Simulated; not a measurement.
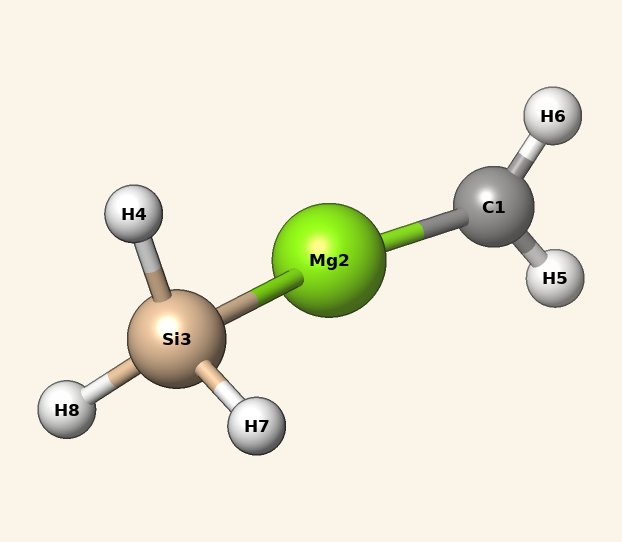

State: charge +1, singlet. The geometry was computed by an optimisation with PBE-D4/def2-SVP. No frequency run is at hand to confirm it as a minimum.

Give the bond lengths.

```
   bond  length (Å)
 C1–Mg2       2.163
  C1–H5       1.115
  C1–H6       1.114
Mg2–Si3       2.660
 Si3–H4       1.502
 Si3–H7       1.499
 Si3–H8       1.503
```

Run time: the run behind this (8 atoms in its input) took 24 s of wall time on 2 threads of Intel Xeon at 2.7 GHz. The host was shared, and the program was a development build.
